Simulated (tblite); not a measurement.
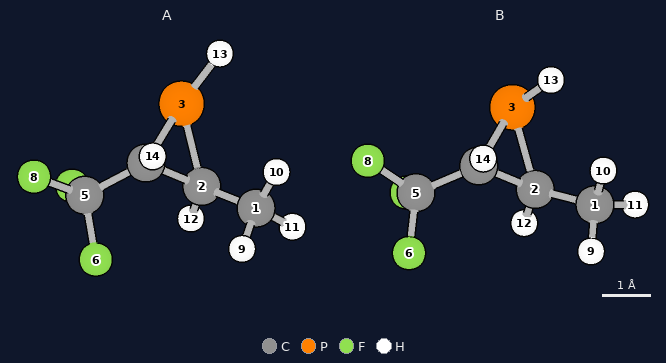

Two geometries of C4H6F3P, drawn at one scale. One is the start of a relaxation, the other its converged end. Style: ball-and-stick. Shown face on.

The calculation used GFN2-xTB geometry optimisation, gas phase (tblite 0.8.0). 

Q: Which one is relaxed?

A: Structure B is the relaxed one. After 80 geometry steps the energy has fallen by 1.111 eV. The atom that moves furthest after the best rigid fit is an H atom (0.65 Å). Largest moves by element: H 0.65 Å, F 0.50 Å, P 0.16 Å, C 0.16 Å. Some distances before and after: C–F 1.392 → 1.342 Å, C–C 1.538 → 1.494 Å, C–H 1.127 → 1.088 Å, H–P 1.439 → 1.402 Å. Bond angles that change, for instance: C–P–H 120.8° → 93.0°, C–P–H 121.3° → 94.4°, C–C–F 104.4° → 112.7°. Among other motions, torsion angles change about C–C by about 20°.

Run time: the GFN2-xTB geometry optimisation behind this (14 atoms in its input) needed 0.46 s on one thread of Arm Neoverse V1, with a peak memory of 0.18 GiB. The host was shared with other jobs.
